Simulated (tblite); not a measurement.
## Geometry relaxation, with input and output: C4H4N4 (part 1 of 2)

The run: geometry relaxation of C4H4N4, SMILES Cn1nncc1C#N. Method and program: GFN2-xTB geometry optimisation, gas phase (tblite 0.8.0).

It belongs to a series of runs on one base structure; here: CH3 replaced by CN.

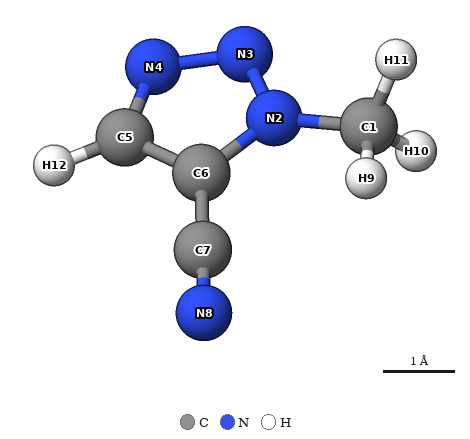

The structure as given in the input (ball-and-stick view, seen at a tilt; atoms are numbered from 1 in the order of the input).

### Input file
```
{"job": {"kind": "relax", "xc": "GFN2-xTB", "basis": "xTB"}, "charge": 0, "multiplicity": 1}
C     -1.723400     0.027700     0.104400
N     -0.370800    -0.399600     0.324300
N     -0.013400    -1.420900     1.092800
N      1.313600    -1.527500     1.067100
C      1.798100    -0.569700     0.298600
C      0.732500     0.183000    -0.208700
C      0.788800     1.321400    -1.089800
N      0.839200     2.235600    -1.814900
H     -1.649800     0.991500    -0.440100
H     -2.287600    -0.712300    -0.494500
H     -2.271800     0.258100     1.065600
H      2.846000    -0.387900     0.069100
```

The first line tells a small driver script what to run in tblite; the rest is the geometry in Å.

Machine: 1 CPU thread, shared host.

Launched with:
```bash
OMP_NUM_THREADS=1 python <driver script> task.json out
```

### The program's output
```
step      E/eV     max force
  0    -604.60484    2.666
  1    -604.66121    5.450
  2    -604.71388    2.202
  3    -604.77330    0.998
  4    -604.78879    0.337
  5    -604.79958    0.373
  6    -604.80524    0.289
  7    -604.80981    0.201
  8    -604.81563    0.368
  9    -604.81967    0.285
 10    -604.82271    0.177
 11    -604.82569    0.183
 12    -604.82875    0.223
 13    -604.83065    0.158
 14    -604.83129    0.057
 15    -604.83151    0.038
 16    -604.83167    0.045
 17    -604.83177    0.038
 18    -604.83181    0.015
 19    -604.83183    0.010
 20    -604.83184    0.014
 21    -604.83185    0.013
 22    -604.83185    0.009
```

### Trajectory as extended XYZ (Å, eV, eV/Å), 23 frames, from step=0 to step=22
```
12
Properties=species:S:1:pos:R:3:forces:R:3 step=0 energy=-604.60484
C    -1.7234    0.0277    0.1044   -0.4580   0.7390   0.2770
N    -0.3708   -0.3996    0.3243    0.0960  -0.2980   0.3730
N    -0.0134   -1.4209    1.0928    1.5590   0.2810  -0.4290
N     1.3136   -1.5275    1.0671   -1.9420   0.0550   0.1990
C     1.7981   -0.5697    0.2986    0.4010   0.5670  -0.5840
C     0.7325    0.1830   -0.2087    0.3860   1.1030  -0.8260
C     0.7888    1.3214   -1.0898   -0.1840   0.7220  -0.6340
N     0.8392    2.2356   -1.8149   -0.0990  -2.0730   1.6730
H    -1.6498    0.9915   -0.4401   -0.2340  -0.5380   0.0760
H    -2.2876   -0.7123   -0.4945    0.2740   0.3500   0.4050
H    -2.2718    0.2581    1.0656    0.6550  -0.5720  -0.8450
H     2.8460   -0.3879    0.0691   -0.4540  -0.3350   0.3160
12
Properties=species:S:1:pos:R:3:forces:R:3 step=1 energy=-604.66121
C    -1.7300    0.0383    0.1084    0.1130   0.0530   0.0580
N    -0.3695   -0.4038    0.3296    0.1060   0.5990  -0.3080
N     0.0088   -1.4169    1.0866   -0.1240   0.0600  -0.0740
N     1.2858   -1.5267    1.0699    0.0750   0.4110  -0.2770
C     1.8038   -0.5616    0.2902   -0.6130   0.3690  -0.3240
C     0.7380    0.1987   -0.2205    0.3480   0.0750  -0.0390
C     0.7862    1.3317   -1.0988   -0.4440  -4.2820   3.3420
N     0.8378    2.2059   -1.7910    0.1940   3.2440  -2.5410
H    -1.6532    0.9838   -0.4390   -0.1990  -0.1880  -0.0620
H    -2.2837   -0.7073   -0.4887    0.1880   0.3020   0.3340
H    -2.2624    0.2499    1.0535    0.3320  -0.3780  -0.3230
H     2.8395   -0.3927    0.0737    0.0240  -0.2640   0.2150
12
Properties=species:S:1:pos:R:3:forces:R:3 step=2 energy=-604.71388
C    -1.7331    0.0452    0.1113    0.5260  -0.3590  -0.1910
N    -0.3677   -0.4015    0.3304   -0.0320   0.7980  -0.4620
N     0.0216   -1.4139    1.0822   -1.4620   0.1190   0.0310
N     1.2693   -1.5228    1.0694    1.5340   0.4930  -0.4950
C     1.8023   -0.5535    0.2824   -0.6540   0.0330  -0.0280
C     0.7443    0.2091   -0.2281    0.0350  -1.1540   0.9240
C     0.7809    1.3024   -1.0765   -0.0450   1.7190  -1.3760
N     0.8385    2.2147   -1.7974   -0.1200  -1.5210   1.2240
H    -1.6569    0.9775   -0.4389   -0.1710   0.0990  -0.1800
H    -2.2797   -0.7017   -0.4823    0.1020   0.1980   0.2330
H    -2.2539    0.2417    1.0433    0.0550  -0.2150   0.1690
H     2.8357   -0.3979    0.0783    0.2320  -0.2110   0.1520
12
Properties=species:S:1:pos:R:3:forces:R:3 step=3 energy=-604.77330
C    -1.7269    0.0401    0.1090    0.2100   0.0980  -0.0740
N    -0.3681   -0.3923    0.3246    0.0610   0.0620   0.0540
N     0.0040   -1.4135    1.0835    0.1940   0.2480  -0.1980
N     1.2885   -1.5177    1.0638   -0.3830   0.1930  -0.1130
C     1.7941   -0.5541    0.2831    0.3780  -0.0580  -0.0330
C     0.7443    0.1959   -0.2176   -0.2730   0.2750  -0.1580
C     0.7801    1.3078   -1.0809   -0.0870   0.3680  -0.3140
N     0.8381    2.2127   -1.7957   -0.0750  -0.7710   0.6300
H    -1.6582    0.9794   -0.4408   -0.1910  -0.0230  -0.1170
H    -2.2792   -0.7002   -0.4806    0.0890   0.0990   0.1720
H    -2.2545    0.2406    1.0465    0.1960  -0.2700  -0.0350
H     2.8390   -0.3994    0.0792   -0.1160  -0.2200   0.1870
12
Properties=species:S:1:pos:R:3:forces:R:3 step=4 energy=-604.78879
C    -1.7233    0.0414    0.1080    0.1380   0.0860  -0.0410
N    -0.3670   -0.3893    0.3242    0.0410   0.1080  -0.0090
N     0.0051   -1.4097    1.0806    0.0040   0.1870  -0.1200
N     1.2847   -1.5136    1.0612   -0.1180   0.0860  -0.0630
C     1.7972   -0.5538    0.2816   -0.0220   0.0490  -0.0700
C     0.7416    0.1986   -0.2189   -0.0170   0.0810  -0.0330
C     0.7779    1.3067   -1.0805   -0.1280  -0.2510   0.1840
N     0.8372    2.2059   -1.7899   -0.0260   0.0020   0.0160
H    -1.6615    0.9786   -0.4427   -0.1710   0.0280  -0.1270
H    -2.2773   -0.6979   -0.4772    0.0670   0.0350   0.1140
H    -2.2508    0.2356    1.0452    0.1740  -0.2280   0.0110
H     2.8376   -0.4033    0.0825    0.0580  -0.1820   0.1390
12
Properties=species:S:1:pos:R:3:forces:R:3 step=5 energy=-604.79958
C    -1.7180    0.0443    0.1066    0.0360   0.0540  -0.0340
N    -0.3655   -0.3837    0.3232    0.0160   0.1070  -0.0500
N     0.0047   -1.4031    1.0758   -0.1410   0.0690   0.0030
N     1.2808   -1.5082    1.0575    0.0470  -0.0170  -0.0130
C     1.7968   -0.5513    0.2782   -0.0340   0.0140  -0.0200
C     0.7409    0.2010   -0.2195    0.0590  -0.0290   0.0370
C     0.7732    1.3016   -1.0772   -0.1010  -0.2530   0.2010
N     0.8360    2.1993   -1.7840   -0.0170   0.2980  -0.2230
H    -1.6678    0.9781   -0.4468   -0.1400   0.0930  -0.1260
H    -2.2742   -0.6948   -0.4716    0.0400  -0.0490   0.0320
H    -2.2438    0.2265    1.0437    0.1260  -0.1500   0.0980
H     2.8381   -0.4104    0.0881    0.1090  -0.1390   0.0950
12
Properties=species:S:1:pos:R:3:forces:R:3 step=6 energy=-604.80524
C    -1.7139    0.0471    0.1050   -0.0650   0.0550  -0.0270
N    -0.3642   -0.3781    0.3216    0.0010   0.0450  -0.0330
N     0.0018   -1.3976    1.0729   -0.0780   0.0040   0.0550
N     1.2789   -1.5049    1.0548    0.0130  -0.0650   0.0240
C     1.7974   -0.5499    0.2758   -0.0630  -0.0460   0.0420
C     0.7408    0.2020   -0.2193    0.1290  -0.0420   0.0320
C     0.7686    1.2979   -1.0747   -0.0490   0.0040   0.0090
N     0.8346    2.1967   -1.7813   -0.0340   0.2290  -0.1730
H    -1.6745    0.9795   -0.4518   -0.1180   0.0960  -0.0910
H    -2.2713   -0.6936   -0.4673    0.0290  -0.0930  -0.0190
H    -2.2369    0.2179    1.0446    0.0990  -0.0860   0.1210
H     2.8400   -0.4177    0.0937    0.1360  -0.1020   0.0600
12
Properties=species:S:1:pos:R:3:forces:R:3 step=7 energy=-604.80981
C    -1.7119    0.0505    0.1031   -0.1080   0.0300  -0.0160
N    -0.3631   -0.3733    0.3200   -0.0020   0.0150  -0.0300
N    -0.0010   -1.3930    1.0714   -0.0480  -0.0330   0.0720
N     1.2766   -1.5034    1.0531   -0.0250  -0.1020   0.0660
C     1.7973   -0.5501    0.2750    0.0550  -0.0750   0.0610
C     0.7428    0.2027   -0.2189    0.1080   0.0190  -0.0230
C     0.7643    1.2970   -1.0741    0.0120   0.1660  -0.1130
N     0.8328    2.1969   -1.7808   -0.0550   0.1260  -0.0940
H    -1.6821    0.9823   -0.4574   -0.1000   0.0650  -0.0360
H    -2.2685   -0.6944   -0.4643    0.0270  -0.0970  -0.0430
H    -2.2296    0.2095    1.0475    0.0730  -0.0280   0.1080
H     2.8437   -0.4254    0.0992    0.0640  -0.0850   0.0470
12
Properties=species:S:1:pos:R:3:forces:R:3 step=8 energy=-604.81563
C    -1.7114    0.0554    0.1002   -0.1070  -0.0160   0.0090
N    -0.3617   -0.3666    0.3173    0.0240  -0.0130  -0.0260
N    -0.0058   -1.3876    1.0710    0.0390  -0.0210   0.0300
N     1.2728   -1.5039    1.0525   -0.0890  -0.0620   0.0660
C     1.7995   -0.5522    0.2754    0.0370  -0.1020   0.0860
C     0.7472    0.2045   -0.2193    0.0960   0.0490  -0.0590
C     0.7590    1.2991   -1.0754    0.0980   0.2890  -0.2060
N     0.8289    2.2004   -1.7826   -0.0850  -0.0180   0.0160
H    -1.6943    0.9875   -0.4654   -0.0790  -0.0130   0.0580
H    -2.2642   -0.6978   -0.4614    0.0260  -0.0700  -0.0500
H    -2.2185    0.1979    1.0539    0.0370   0.0420   0.0460
H     2.8497   -0.4375    0.1076    0.0030  -0.0650   0.0300
12
Properties=species:S:1:pos:R:3:forces:R:3 step=9 energy=-604.81967
C    -1.7131    0.0585    0.0984   -0.0320  -0.0660   0.0280
N    -0.3601   -0.3621    0.3148    0.0270   0.0090  -0.0430
N    -0.0087   -1.3840    1.0713    0.0180   0.0120  -0.0200
N     1.2689   -1.5056    1.0535   -0.0730  -0.0310   0.0630
C     1.8009   -0.5558    0.2775    0.0750  -0.0610   0.0490
C     0.7525    0.2065   -0.2206    0.0450   0.0710  -0.0810
C     0.7571    1.3039   -1.0785    0.1480   0.1990  -0.1400
N     0.8246    2.2055   -1.7858   -0.0970  -0.0460   0.0390
H    -1.7047    0.9912   -0.4701   -0.0650  -0.0720   0.1190
H    -2.2608   -0.7018   -0.4605    0.0230  -0.0300  -0.0340
H    -2.2099    0.1905    1.0598    0.0050   0.0770  -0.0110
H     2.8546   -0.4474    0.1141   -0.0740  -0.0620   0.0310
12
Properties=species:S:1:pos:R:3:forces:R:3 step=10 energy=-604.82271
C    -1.7149    0.0592    0.0977    0.0380  -0.0830   0.0310
N    -0.3586   -0.3589    0.3121    0.0440   0.0250  -0.0500
N    -0.0111   -1.3816    1.0714    0.0060   0.0550  -0.0690
N     1.2656   -1.5079    1.0556   -0.0510   0.0370   0.0220
C     1.8027   -0.5593    0.2800   -0.0130  -0.0170   0.0190
C     0.7574    0.2087   -0.2227    0.0280   0.0310  -0.0510
C     0.7587    1.3092   -1.0819    0.1580   0.0590  -0.0400
N     0.8199    2.2107   -1.7893   -0.0930  -0.0260   0.0260
H    -1.7129    0.9926   -0.4709   -0.0540  -0.0970   0.1380
H    -2.2582   -0.7056   -0.4609    0.0190  -0.0020  -0.0090
H    -2.2043    0.1874    1.0640   -0.0160   0.0760  -0.0460
H     2.8570   -0.4551    0.1190   -0.0660  -0.0580   0.0290
12
Properties=species:S:1:pos:R:3:forces:R:3 step=11 energy=-604.82569
C    -1.7160    0.0580    0.0977    0.0920  -0.0770   0.0260
N    -0.3563   -0.3555    0.3085    0.0260   0.0450  -0.0540
N    -0.0132   -1.3784    1.0702   -0.0440   0.0730  -0.0860
N     1.2618   -1.5093    1.0580   -0.0040   0.0660  -0.0060
C     1.8033   -0.5628    0.2827   -0.0290   0.0380  -0.0240
C     0.7628    0.2110   -0.2254    0.0070   0.0060  -0.0270
C     0.7636    1.3147   -1.0853    0.1390  -0.0970   0.0700
N     0.8138    2.2159   -1.7928   -0.0760   0.0210  -0.0070
H    -1.7214    0.9920   -0.4688   -0.0390  -0.0830   0.1190
H    -2.2555   -0.7092   -0.4617    0.0120   0.0100   0.0160
H    -2.1997    0.1863    1.0669   -0.0310   0.0520  -0.0560
H     2.8580   -0.4632    0.1238   -0.0520  -0.0540   0.0280
12
Properties=species:S:1:pos:R:3:forces:R:3 step=12 energy=-604.82875
C    -1.7153    0.0554    0.0983    0.0830  -0.0370   0.0110
N    -0.3534   -0.3507    0.3035    0.0170   0.0410  -0.0420
N    -0.0166   -1.3734    1.0672   -0.0510   0.0680  -0.0760
N     1.2574   -1.5093    1.0604    0.0160   0.0850  -0.0350
C     1.8038   -0.5658    0.2850   -0.0640   0.0640  -0.0390
C     0.7689    0.2137   -0.2290    0.0010  -0.0340   0.0110
C     0.7715    1.3194   -1.0882    0.0960  -0.1670   0.1120
N     0.8054    2.2210   -1.7959   -0.0510   0.0370  -0.0150
H    -1.7317    0.9897   -0.4643   -0.0170  -0.0350   0.0680
H    -2.2522   -0.7129   -0.4619    0.0040   0.0030   0.0350
H    -2.1949    0.1856    1.0690   -0.0390   0.0130  -0.0450
H     2.8582   -0.4735    0.1299    0.0050  -0.0380   0.0160
12
Properties=species:S:1:pos:R:3:forces:R:3 step=13 energy=-604.83065
C    -1.7134    0.0533    0.0987    0.0310   0.0040  -0.0040
N    -0.3509   -0.3461    0.2991   -0.0130   0.0240  -0.0260
N    -0.0196   -1.3683    1.0635   -0.0400   0.0320  -0.0350
N     1.2538   -1.5074    1.0612    0.0230   0.0500  -0.0280
C     1.8034   -0.5667    0.2858   -0.0140   0.0530  -0.0300
C     0.7733    0.2153   -0.2315   -0.0010  -0.0280   0.0110
C     0.7786    1.3211   -1.0894    0.0500  -0.1290   0.0760
N     0.7983    2.2234   -1.7969   -0.0280   0.0220  -0.0020
H    -1.7399    0.9874   -0.4601    0.0030   0.0190   0.0170
H    -2.2494   -0.7153   -0.4610   -0.0010  -0.0160   0.0360
H    -2.1915    0.1847    1.0694   -0.0400  -0.0140  -0.0190
H     2.8583   -0.4821    0.1350    0.0310  -0.0180   0.0030
```

Time and hardware: the GFN2-xTB geometry optimisation behind this (12 atoms in its input) took 0.08 s of wall time on one thread of Arm Neoverse V2, with a peak memory of 0.18 GiB. The machine was shared with other jobs, which can slow a run.
